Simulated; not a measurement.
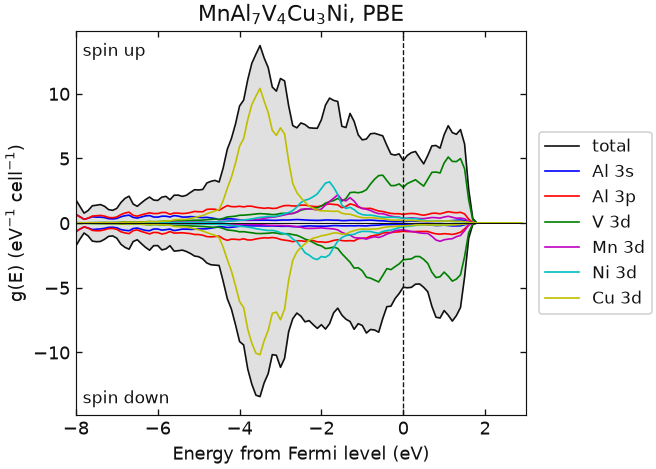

Density of states. Energies are counted from the Fermi level. The partial curves are projected on Löwdin-orthogonalised atomic shells. Spin-down states are drawn negative.

System: MnAl7V4Cu3Ni, space group P1, 16 atoms in the cell.

Level of theory: DFT PBE, scalar-relativistic, plane waves, PAW, spin-polarised, 5×5×5 k mesh, 420 eV cutoff, Gaussian smearing of 0.1 eV.

**What is the density of states at the Fermi level?**

It is a metal. The density of states at the Fermi level is about 10 per eV and cell (mean within 0.25 eV), or 0.65 per atom.

**What carries the states at the Fermi level?**

By projected weight, the states within 0.3 eV of the Fermi level are V 3d (60 %) and Al 3p (15 %).

The structure was built from a prototype or by substitution, so it need not be a known phase.

Run time: the PBE single point behind this (16 atoms in its input) needed 11 min on 4 threads of Intel Xeon at 2.5 GHz (Skylake/Cascade Lake), with a peak memory of 2 GiB. The host was shared, and the program was a development build.
